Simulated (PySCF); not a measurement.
# TiH₈O₄ (+2): ligand-field states

What do calculations give for the ligand-field states of TiH₈O₄ (+2)?

Computed with PySCF 2.14.0 and routines of our own; the level stands in each step. Atoms count from 0.

## (1) The starting structure

13 atoms, charge 2, states of the metal's open shell are computed; geometry from: model geometry, bond lengths from ionic radii.

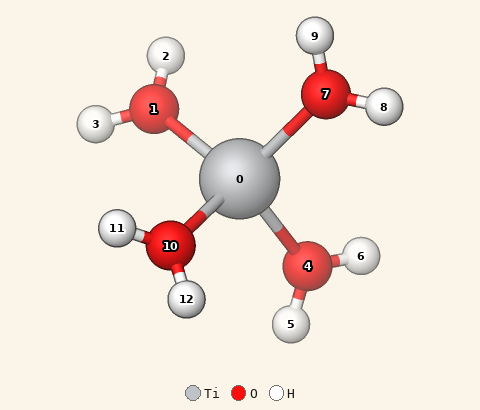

The starting geometry (titanium light grey, oxygen red, hydrogen white); sticks join atoms by distance alone.

## (2) Ligand-field states: state-averaged CASSCF

What the job is given:

```
{"job": {"kind": "lf", "basis": {"metal": "x2c-TZVPall", "ligand": "x2c-SVPall"}, "nevpt": true}, "charge": 2, "metal": "Ti", "open_shell": "d2"}
Ti     0.000000     0.000000     0.000000
O      1.212435     1.212435     1.212436
H      0.996404     2.092420     1.544412
H      2.092420     0.996404     1.544412
O     -1.212435    -1.212435     1.212436
H     -0.996404    -2.092420     1.544412
H     -2.092420    -0.996404     1.544412
O     -1.212435     1.212435    -1.212436
H     -2.092420     0.996404    -1.544412
H     -0.996404     2.092420    -1.544412
O      1.212435    -1.212435    -1.212436
H      2.092420    -0.996404    -1.544412
H      0.996404    -2.092420    -1.544412
```

Level: state-averaged CASSCF of the metal d shell, SC-NEVPT2 on the averaged canonical orbitals, state-interaction spin-orbit coupling.

Command:

```console
OMP_NUM_THREADS=1 python lf_run.py task.json out
```

The driver reads the jobs from task.json and runs them one after another.

Standard output:

```text
basis functions 144, electrons 60, active (2e, 5o)
stage 1: DIIS on the effective Fock matrix, level shift 0.30
cycle   1  E = -1155.8022226395  dE = -1.156e+03  max|g| = 6.456e-01
cycle   2  E = -1156.3874737797  dE = -5.853e-01  max|g| = 1.398e-01
cycle   3  E = -1156.4110420386  dE = -2.357e-02  max|g| = 5.662e-02
cycle   4  E = -1156.4141096774  dE = -3.068e-03  max|g| = 3.007e-02
cycle   5  E = -1156.4148523203  dE = -7.426e-04  max|g| = 1.671e-02
cycle   6  E = -1156.4150030392  dE = -1.507e-04  max|g| = 8.599e-03
cycle   7  E = -1156.4150322866  dE = -2.925e-05  max|g| = 4.274e-03
cycle   8  E = -1156.4150381987  dE = -5.912e-06  max|g| = 2.094e-03
cycle   9  E = -1156.4150394670  dE = -1.268e-06  max|g| = 9.922e-04
cycle  10  E = -1156.4150397207  dE = -2.537e-07  max|g| = 4.520e-04
cycle  11  E = -1156.4150397727  dE = -5.201e-08  max|g| = 2.062e-04
cycle  12  E = -1156.4150397829  dE = -1.026e-08  max|g| = 9.209e-05
cycle  13  E = -1156.4150397850  dE = -2.083e-09  max|g| = 4.072e-05
cycle  14  E = -1156.4150397855  dE = -4.443e-10  max|g| = 1.779e-05
cycle  15  E = -1156.4150397855  dE = -8.981e-11  max|g| = 7.792e-06
converged average energy = -1156.4150397855

 mult deg   label        CASSCF/cm-1   NEVPT2/cm-1
   3   1   3B1                 0.0           0.0
   3   2   3E               3995.2        3657.9
   3   1   3A2              8291.7        8110.0
   3   1   3B2              7637.2        8270.4
   1   1   1A1             10883.9        8453.8
   3   2   3E               9565.5        9761.6
   1   1   1B1             12042.9        9999.3
   1   2   1E              15650.3       13384.8
   3   1   3A2             17842.5       15534.4
   3   2   3E              19293.2       17185.4
   1   1   1B2             19027.3       17428.4
   1   1   1A2             20045.7       18014.3
   1   1   1A1             20603.9       18845.9
   1   2   1E              21854.8       20047.0
   1   1   1B1             23116.4       21068.6
   1   1   1A1             24566.9       22877.3
   1   1   1B2             25366.1       23409.7
   1   2   1E              25756.0       23937.9
   1   1   1A1             47091.9       39782.0

spin-orbit levels / cm-1
      0.00  x1  3B1 1.00
      1.78  x2  3B1 1.00
   3610.78  x1  3E 1.00
   3618.64  x1  3E 1.00
   3666.67  x2  3E 1.00
   3707.90  x1  3E 1.00
   3714.76  x1  3E 1.00
   8076.31  x1  3A2 0.91 1A1 0.08
   8113.77  x2  3A2 0.99
   8254.08  x1  3B2 0.98
   8271.39  x2  3B2 0.99
   8496.58  x1  1A1 0.91 3A2 0.08
   9713.90  x1  3E 0.90 1B1 0.09
   9727.88  x1  3E 1.00
   9780.36  x2  3E 0.99
   9813.57  x1  3E 1.00
   9822.80  x1  3E 0.99
  10043.98  x1  1B1 0.91 3E 0.09
  13388.16  x2  1E 1.00
  15539.26  x1  3A2 1.00
  15544.60  x2  3A2 1.00
  17140.18  x1  3E 0.75 1B2 0.25
  17144.53  x1  3E 1.00
  17145.41  x1  3E 1.00
  17197.98  x2  3E 1.00
  17242.98  x1  3E 1.00
  17539.08  x1  1B2 0.75 3E 0.25
  18024.02  x1  1A2 1.00
  18857.55  x1  1A1 1.00
  20056.56  x2  1E 1.00
```

Wall time 5.8 s (1 thread of Arm Neoverse V2, shared host); peak memory 0.3 GiB.

From this job:

```tsv
quantity	value
spin-orbit constant ζ	111 cm⁻¹
```

Powder susceptibility:

```tsv
T (K)	χT (cm³ K/mol)	μ(eff)
2	0.816	2.55
5	0.895	2.67
10	0.909	2.70
20	0.916	2.71
30	0.921	2.71
50	0.929	2.73
75	0.939	2.74
100	0.949	2.75
150	0.968	2.78
200	0.988	2.81
250	1.007	2.84
300	1.026	2.87
```

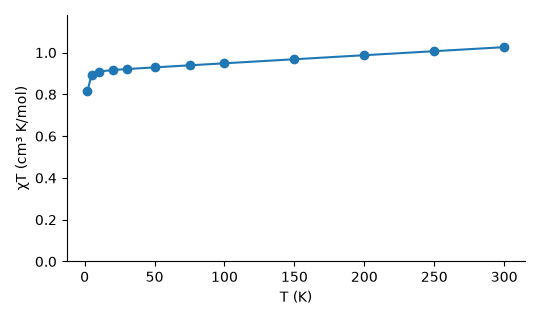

χT against temperature.

Orbitals, density, ELF and potential are computed afterwards from the orbital file.

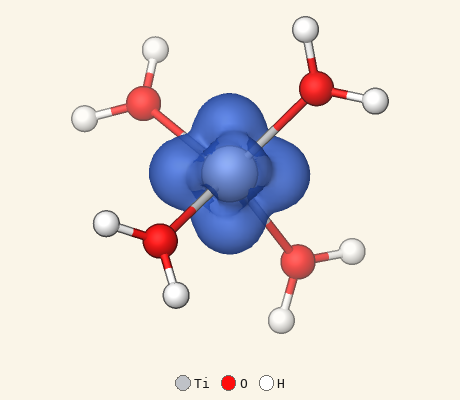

Spin density at ±0.09 e/Å³ (alpha excess blue, beta excess red).

In these pictures sticks join atoms by distance alone, so bonds to metals can be missing or extra.

## (3) Ligand-field states: state-averaged CASSCF (angle to the S4 axis at 45°)

What the job is given:

```
{"job": {"kind": "lf", "basis": {"metal": "x2c-TZVPall", "ligand": "x2c-SVPall"}, "nevpt": true, "reuse": true}, "charge": 2, "metal": "Ti", "open_shell": "d2"}
Ti     0.000000     0.000000     0.000000
O      1.050000     1.050000     1.484924
H      0.789492     1.885508     1.891511
H      1.885508     0.789492     1.891511
O     -1.050000    -1.050000     1.484924
H     -0.789492    -1.885508     1.891511
H     -1.885508    -0.789492     1.891511
O     -1.050000     1.050000    -1.484924
H     -1.885508     0.789492    -1.891511
H     -0.789492     1.885508    -1.891511
O      1.050000    -1.050000    -1.484924
H      1.885508    -0.789492    -1.891511
H      0.789492    -1.885508    -1.891511
```

With the program's defaults for keys left out, this is: state-averaged CASSCF of the metal d shell, SC-NEVPT2 on the averaged canonical orbitals, state-interaction spin-orbit coupling.

Standard output:

```text
basis functions 144, electrons 60, active (2e, 5o)
start from the orbitals of the previous structure
stage 1: DIIS on the effective Fock matrix, level shift 0.30
cycle   1  E = -1153.9721567361  dE = -1.154e+03  max|g| = 1.941e+00
cycle   2  E = -1156.2002209269  dE = -2.228e+00  max|g| = 4.997e-01
cycle   3  E = -1156.3819382944  dE = -1.817e-01  max|g| = 1.424e-01
cycle   4  E = -1156.4048703519  dE = -2.293e-02  max|g| = 5.456e-02
cycle   5  E = -1156.4091553704  dE = -4.285e-03  max|g| = 2.729e-02
cycle   6  E = -1156.4102145419  dE = -1.059e-03  max|g| = 1.336e-02
cycle   7  E = -1156.4105038299  dE = -2.893e-04  max|g| = 6.649e-03
cycle   8  E = -1156.4105856117  dE = -8.178e-05  max|g| = 2.934e-03
cycle   9  E = -1156.4106040566  dE = -1.844e-05  max|g| = 1.407e-03
cycle  10  E = -1156.4106087684  dE = -4.712e-06  max|g| = 7.345e-04
cycle  11  E = -1156.4106099948  dE = -1.226e-06  max|g| = 3.655e-04
cycle  12  E = -1156.4106102801  dE = -2.853e-07  max|g| = 1.790e-04
cycle  13  E = -1156.4106103438  dE = -6.367e-08  max|g| = 8.821e-05
cycle  14  E = -1156.4106103579  dE = -1.408e-08  max|g| = 4.208e-05
cycle  15  E = -1156.4106103605  dE = -2.645e-09  max|g| = 1.929e-05
cycle  16  E = -1156.4106103609  dE = -4.377e-10  max|g| = 9.037e-06
converged average energy = -1156.4106103609

 mult deg   label        CASSCF/cm-1   NEVPT2/cm-1
   3   1   3B1                 0.0           0.0
   3   2   3E               4323.7        4339.1
   3   1   3B2              4704.9        5146.2
   3   1   3A2              6574.9        6154.0
   1   1   1A1              9430.9        7433.8
   3   2   3E               8191.8        8627.5
   1   1   1B1             12661.9       10432.6
   1   2   1E              15471.3       13671.5
   1   1   1A2             15445.4       13740.2
   1   1   1B2             17255.7       15405.1
   3   1   3A2             17067.7       15630.8
   1   1   1A1             17330.7       15938.4
   3   2   3E              19498.0       17384.2
   1   2   1E              22135.4       20452.7
   1   1   1A1             23318.9       21404.5
   1   2   1E              24427.0       22661.5
   1   1   1B1             24968.6       23223.3
   1   1   1B2             26609.8       24808.8
   1   1   1A1             46281.5       39077.1

spin-orbit levels / cm-1
      0.00  x1  3B1 1.00
      0.33  x2  3B1 1.00
   4264.52  x1  3E 1.00
   4271.42  x1  3E 1.00
   4344.95  x2  3E 1.00
   4408.25  x1  3E 0.99
   4418.52  x1  3E 1.00
   5143.55  x1  3B2 1.00
   5150.98  x2  3B2 1.00
   6142.61  x1  3A2 0.98
   6159.64  x2  3A2 1.00
   7458.64  x1  1A1 0.99
   8614.98  x1  3E 1.00
   8620.11  x1  3E 1.00
   8638.40  x2  3E 1.00
   8656.58  x1  3E 1.00
   8662.85  x1  3E 1.00
  10443.09  x1  1B1 1.00
  13672.87  x2  1E 1.00
  13748.38  x1  1A2 1.00
  15403.46  x1  1B2 0.99
  15631.56  x1  3A2 0.99
  15641.45  x2  3A2 1.00
  15947.01  x1  1A1 0.99
  17339.88  x1  3E 1.00
  17344.87  x1  3E 1.00
  17394.78  x2  3E 1.00
  17443.28  x1  3E 1.00
  17451.44  x1  3E 0.99
  20461.31  x2  1E 1.00
```

Run time: 4.5 s. Hardware: 1 thread of Arm Neoverse V2, shared host; peak memory 0.3 GiB.

Key values:

```tsv
quantity	value
spin-orbit constant ζ	110 cm⁻¹
```

Powder susceptibility:

```tsv
T (K)	χT (cm³ K/mol)	μ(eff)
2	0.912	2.70
20	0.922	2.72
100	0.952	2.76
300	1.025	2.86
```

## (4) Ligand-field states: state-averaged CASSCF (angle to the S4 axis at 50°)

What the job is given:

```
{"job": {"kind": "lf", "basis": {"metal": "x2c-TZVPall", "ligand": "x2c-SVPall"}, "nevpt": true, "reuse": true}, "charge": 2, "metal": "Ti", "open_shell": "d2"}
Ti     0.000000     0.000000     0.000000
O      1.137518     1.137518     1.349854
H      0.900973     1.996989     1.719457
H      1.996989     0.900973     1.719457
O     -1.137518    -1.137518     1.349854
H     -0.900973    -1.996989     1.719457
H     -1.996989    -0.900973     1.719457
O     -1.137518     1.137518    -1.349854
H     -1.996989     0.900973    -1.719457
H     -0.900973     1.996989    -1.719457
O      1.137518    -1.137518    -1.349854
H      1.996989    -0.900973    -1.719457
H      0.900973    -1.996989    -1.719457
```

With the program's defaults for keys left out, this is: state-averaged CASSCF of the metal d shell, SC-NEVPT2 on the averaged canonical orbitals, state-interaction spin-orbit coupling.

Standard output:

```text
basis functions 144, electrons 60, active (2e, 5o)
start from the orbitals of the previous structure
stage 1: DIIS on the effective Fock matrix, level shift 0.30
cycle   1  E = -1155.6790371697  dE = -1.156e+03  max|g| = 1.247e+00
cycle   2  E = -1156.3520544552  dE = -6.730e-01  max|g| = 2.961e-01
cycle   3  E = -1156.4057476422  dE = -5.369e-02  max|g| = 7.107e-02
cycle   4  E = -1156.4126754478  dE = -6.928e-03  max|g| = 3.155e-02
cycle   5  E = -1156.4138398705  dE = -1.164e-03  max|g| = 1.637e-02
cycle   6  E = -1156.4141246668  dE = -2.848e-04  max|g| = 7.844e-03
cycle   7  E = -1156.4141915489  dE = -6.688e-05  max|g| = 3.944e-03
cycle   8  E = -1156.4142108871  dE = -1.934e-05  max|g| = 1.699e-03
cycle   9  E = -1156.4142151156  dE = -4.228e-06  max|g| = 7.306e-04
cycle  10  E = -1156.4142162771  dE = -1.161e-06  max|g| = 2.942e-04
cycle  11  E = -1156.4142165707  dE = -2.936e-07  max|g| = 1.355e-04
cycle  12  E = -1156.4142166381  dE = -6.743e-08  max|g| = 6.838e-05
cycle  13  E = -1156.4142166545  dE = -1.633e-08  max|g| = 3.075e-05
cycle  14  E = -1156.4142166578  dE = -3.323e-09  max|g| = 1.669e-05
cycle  15  E = -1156.4142166584  dE = -6.489e-10  max|g| = 8.514e-06
converged average energy = -1156.4142166584

 mult deg   label        CASSCF/cm-1   NEVPT2/cm-1
   3   1   3B1                 0.0           0.0
   3   2   3E               4220.0        3937.6
   3   1   3B2              6132.5        6664.4
   3   1   3A2              7719.2        7310.5
   1   1   1A1             10160.5        7853.7
   3   2   3E               8966.4        9218.8
   1   1   1B1             12412.5       10260.8
   1   2   1E              15623.8       13474.5
   3   1   3A2             17181.6       15177.2
   1   1   1A2             17657.0       15675.9
   1   1   1B2             18271.8       16556.2
   3   2   3E              19395.7       17202.0
   1   1   1A1             19593.6       17968.2
   1   2   1E              22368.1       20534.4
   1   1   1A1             23527.8       21738.1
   1   1   1B1             24101.7       22090.3
   1   2   1E              24815.9       22969.0
   1   1   1B2             25961.3       23938.7
   1   1   1A1             46594.2       39203.0

spin-orbit levels / cm-1
      0.00  x1  3B1 1.00
      1.19  x2  3B1 1.00
   3879.11  x1  3E 1.00
   3886.53  x1  3E 1.00
   3945.40  x2  3E 1.00
   3996.22  x1  3E 1.00
   4003.90  x1  3E 1.00
   6658.50  x1  3B2 1.00
   6668.00  x2  3B2 1.00
   7281.58  x1  3A2 0.94 1A1 0.05
   7315.14  x2  3A2 1.00
   7893.23  x1  1A1 0.95 3A2 0.05
   9193.36  x1  3E 1.00
   9197.08  x1  3E 0.99
   9232.95  x2  3E 1.00
   9261.76  x1  3E 1.00
   9269.61  x1  3E 0.99
  10276.77  x1  1B1 0.99
  13475.70  x2  1E 0.99
  15181.92  x1  3A2 1.00
  15189.30  x2  3A2 0.99
  15684.31  x1  1A2 1.00
  16530.53  x1  1B2 0.95 3E 0.05
  17154.17  x1  3E 0.99
  17159.44  x1  3E 1.00
  17213.32  x2  3E 1.00
  17261.18  x1  3E 1.00
  17294.01  x1  3E 0.95 1B2 0.05
  17984.44  x1  1A1 0.99
  20543.62  x2  1E 1.00
```

Wall time 4.3 s (1 thread of Arm Neoverse V2, shared host); peak memory 0.3 GiB.

From this job:

```tsv
quantity	value
spin-orbit constant ζ	110 cm⁻¹
```

Powder susceptibility:

```tsv
T (K)	χT (cm³ K/mol)	μ(eff)
2	0.871	2.64
20	0.920	2.71
100	0.950	2.76
300	1.025	2.86
```

## (5) Ligand-field states: state-averaged CASSCF (angle to the S4 axis at 60°)

What the job is given:

```
{"job": {"kind": "lf", "basis": {"metal": "x2c-TZVPall", "ligand": "x2c-SVPall"}, "nevpt": true, "reuse": true}, "charge": 2, "metal": "Ti", "open_shell": "d2"}
Ti     0.000000     0.000000     0.000000
O      1.285982     1.285982     1.050000
H      1.090089     2.186104     1.337500
H      2.186104     1.090089     1.337500
O     -1.285982    -1.285982     1.050000
H     -1.090089    -2.186104     1.337500
H     -2.186104    -1.090089     1.337500
O     -1.285982     1.285982    -1.050000
H     -2.186104     1.090089    -1.337500
H     -1.090089     2.186104    -1.337500
O      1.285982    -1.285982    -1.050000
H      2.186104    -1.090089    -1.337500
H      1.090089    -2.186104    -1.337500
```

Level: state-averaged CASSCF of the metal d shell, SC-NEVPT2 on the averaged canonical orbitals, state-interaction spin-orbit coupling.

Standard output:

```text
basis functions 144, electrons 60, active (2e, 5o)
start from the orbitals of the previous structure
stage 1: DIIS on the effective Fock matrix, level shift 0.30
cycle   1  E = -1153.9192136789  dE = -1.154e+03  max|g| = 1.995e+00
cycle   2  E = -1156.1929397102  dE = -2.274e+00  max|g| = 4.646e-01
cycle   3  E = -1156.3838985707  dE = -1.910e-01  max|g| = 1.228e-01
cycle   4  E = -1156.4084830572  dE = -2.458e-02  max|g| = 6.205e-02
cycle   5  E = -1156.4130121850  dE = -4.529e-03  max|g| = 3.107e-02
cycle   6  E = -1156.4140942830  dE = -1.082e-03  max|g| = 1.523e-02
cycle   7  E = -1156.4143819652  dE = -2.877e-04  max|g| = 7.500e-03
cycle   8  E = -1156.4144625327  dE = -8.057e-05  max|g| = 3.447e-03
cycle   9  E = -1156.4144806610  dE = -1.813e-05  max|g| = 1.494e-03
cycle  10  E = -1156.4144853617  dE = -4.701e-06  max|g| = 6.488e-04
cycle  11  E = -1156.4144865440  dE = -1.182e-06  max|g| = 3.022e-04
cycle  12  E = -1156.4144868106  dE = -2.666e-07  max|g| = 1.518e-04
cycle  13  E = -1156.4144868660  dE = -5.539e-08  max|g| = 7.700e-05
cycle  14  E = -1156.4144868773  dE = -1.134e-08  max|g| = 4.180e-05
cycle  15  E = -1156.4144868795  dE = -2.198e-09  max|g| = 2.091e-05
cycle  16  E = -1156.4144868800  dE = -4.418e-10  max|g| = 1.027e-05
cycle  17  E = -1156.4144868801  dE = -1.280e-10  max|g| = 4.885e-06
converged average energy = -1156.4144868801

 mult deg   label        CASSCF/cm-1   NEVPT2/cm-1
   3   1   3B1                 0.0           0.0
   3   2   3E               3598.1        3434.4
   3   1   3A2              8081.9        8247.7
   1   1   1A1             11620.7        9244.2
   1   1   1B1             11515.9        9629.1
   3   2   3E               9915.6       10098.3
   3   1   3B2              9435.7       10214.5
   1   2   1E              15535.8       13383.7
   3   1   3A2             19424.8       17192.2
   3   2   3E              19373.1       17636.8
   1   1   1B2             19294.4       17820.7
   1   1   1A1             20037.3       18262.9
   1   2   1E              20782.8       19065.6
   1   1   1B1             21889.4       20033.9
   1   1   1A2             22926.7       21086.8
   1   1   1B2             25118.8       23526.9
   1   1   1A1             26805.4       25087.2
   1   2   1E              27145.3       25604.1
   1   1   1A1             48138.5       41295.6

spin-orbit levels / cm-1
      0.00  x1  3B1 1.00
      2.25  x2  3B1 1.00
   3397.09  x1  3E 1.00
   3405.16  x1  3E 1.00
   3443.78  x2  3E 1.00
   3476.36  x1  3E 1.00
   3483.13  x1  3E 1.00
   8242.94  x1  3A2 0.99
   8252.69  x2  3A2 1.00
   9258.76  x1  1A1 0.99
   9566.30  x1  1B1 0.85 3E 0.10 3B2 0.05
  10045.61  x1  3E 0.67 3B2 0.18 1B1 0.14
  10050.02  x2  3E 0.74 3B2 0.26
  10060.98  x1  3E 1.00
  10154.33  x1  3E 1.00
  10163.23  x1  3E 0.99
  10282.42  x2  3B2 0.74 3E 0.26
  10307.55  x1  3B2 0.77 3E 0.23
  13389.74  x2  1E 1.00
  17186.63  x1  3A2 0.97 3E 0.03
  17195.15  x2  3A2 0.98
  17565.31  x1  3E 0.69 1B2 0.31
  17603.62  x1  3E 1.00
  17615.75  x1  3E 0.96 3A2 0.03
  17655.26  x2  3E 0.98
  17688.53  x1  3E 1.00
  17952.13  x1  1B2 0.69 3E 0.31
  18273.97  x1  1A1 1.00
  19075.64  x2  1E 1.00
  20044.48  x1  1B1 1.00
```

Wall time 4.5 s (1 thread of Arm Neoverse V2, shared host); peak memory 0.3 GiB.

In short:

```tsv
quantity	value
spin-orbit constant ζ	111 cm⁻¹
```

Powder susceptibility:

```tsv
T (K)	χT (cm³ K/mol)	μ(eff)
2	0.763	2.47
20	0.913	2.70
100	0.948	2.75
300	1.028	2.87
```

## (6) Ligand-field states: state-averaged CASSCF (angle to the S4 axis at 65°)

What the job is given:

```
{"job": {"kind": "lf", "basis": {"metal": "x2c-TZVPall", "ligand": "x2c-SVPall"}, "nevpt": true, "reuse": true}, "charge": 2, "metal": "Ti", "open_shell": "d2"}
Ti     0.000000     0.000000     0.000000
O      1.345798     1.345798     0.887498
H      1.166283     2.262299     1.130504
H      2.262299     1.166283     1.130504
O     -1.345798    -1.345798     0.887498
H     -1.166283    -2.262299     1.130504
H     -2.262299    -1.166283     1.130504
O     -1.345798     1.345798    -0.887498
H     -2.262299     1.166283    -1.130504
H     -1.166283     2.262299    -1.130504
O      1.345798    -1.345798    -0.887498
H      2.262299    -1.166283    -1.130504
H      1.166283    -2.262299    -1.130504
```

Level: state-averaged CASSCF of the metal d shell, SC-NEVPT2 on the averaged canonical orbitals, state-interaction spin-orbit coupling.

Standard output:

```text
basis functions 144, electrons 60, active (2e, 5o)
start from the orbitals of the previous structure
stage 1: DIIS on the effective Fock matrix, level shift 0.30
cycle   1  E = -1155.6738143740  dE = -1.156e+03  max|g| = 1.029e+00
cycle   2  E = -1156.3507788229  dE = -6.770e-01  max|g| = 2.767e-01
cycle   3  E = -1156.4046617339  dE = -5.388e-02  max|g| = 6.767e-02
cycle   4  E = -1156.4114714683  dE = -6.810e-03  max|g| = 3.185e-02
cycle   5  E = -1156.4125894630  dE = -1.118e-03  max|g| = 1.591e-02
cycle   6  E = -1156.4128529725  dE = -2.635e-04  max|g| = 7.477e-03
cycle   7  E = -1156.4129141669  dE = -6.119e-05  max|g| = 3.555e-03
cycle   8  E = -1156.4129311227  dE = -1.696e-05  max|g| = 1.603e-03
cycle   9  E = -1156.4129346102  dE = -3.488e-06  max|g| = 7.042e-04
cycle  10  E = -1156.4129354738  dE = -8.636e-07  max|g| = 3.090e-04
cycle  11  E = -1156.4129356701  dE = -1.963e-07  max|g| = 1.276e-04
cycle  12  E = -1156.4129357107  dE = -4.056e-08  max|g| = 6.113e-05
cycle  13  E = -1156.4129357193  dE = -8.614e-09  max|g| = 3.228e-05
cycle  14  E = -1156.4129357210  dE = -1.663e-09  max|g| = 1.774e-05
cycle  15  E = -1156.4129357213  dE = -3.540e-10  max|g| = 8.796e-06
converged average energy = -1156.4129357213

 mult deg   label        CASSCF/cm-1   NEVPT2/cm-1
   3   1   3B1                 0.0           0.0
   3   2   3E               3088.1        3226.6
   3   1   3A2              7231.1        7777.9
   1   1   1B1             10961.2        9248.9
   1   1   1A1             12168.3        9935.9
   3   2   3E               9847.5        9993.2
   3   1   3B2             11193.5       12157.6
   1   2   1E              15285.1       13397.8
   1   1   1A1             18951.7       17204.8
   1   1   1B2             18754.5       17513.8
   1   2   1E              19570.1       17975.5
   3   2   3E              19783.1       18667.0
   1   1   1B1             20670.7       19144.2
   3   1   3A2             21517.8       19658.7
   1   1   1A2             25733.5       24256.9
   1   1   1B2             25585.8       24420.1
   1   1   1A1             28736.6       26836.7
   1   2   1E              28561.4       27467.4
   1   1   1A1             49887.0       43883.2

spin-orbit levels / cm-1
      0.00  x1  3B1 1.00
      2.61  x2  3B1 1.00
   3196.78  x1  3E 1.00
   3204.94  x1  3E 1.00
   3236.24  x2  3E 1.00
   3261.82  x1  3E 1.00
   3269.04  x1  3E 1.00
   7782.15  x1  3A2 0.99
   7784.44  x2  3A2 1.00
   9218.98  x1  1B1 0.95 3E 0.05
   9921.14  x1  1A1 0.83 3E 0.17
   9957.76  x1  3E 1.00
   9983.60  x1  3E 0.95 1B1 0.05
  10000.12  x2  3E 1.00
  10047.66  x1  3E 1.00
  10077.95  x1  3E 0.83 1A1 0.17
  12169.26  x2  3B2 1.00
  12176.92  x1  3B2 1.00
  13405.79  x2  1E 1.00
  17214.88  x1  1A1 1.00
  17500.49  x1  1B2 0.98
  17985.38  x2  1E 1.00
  18637.83  x1  3E 0.99
  18644.92  x1  3E 1.00
  18675.75  x2  3E 1.00
  18708.59  x1  3E 1.00
  18729.72  x1  3E 0.98
  19155.17  x1  1B1 1.00
  19671.49  x2  3A2 1.00
  19674.14  x1  3A2 0.99
```

It took 4.4 s on 1 thread of Arm Neoverse V2, shared host; peak memory 0.31 GiB.

From this job:

```tsv
quantity	value
spin-orbit constant ζ	112 cm⁻¹
```

Powder susceptibility:

```tsv
T (K)	χT (cm³ K/mol)	μ(eff)
2	0.718	2.40
20	0.909	2.70
100	0.946	2.75
300	1.030	2.87
```

(Continued in part 2 of 2.)
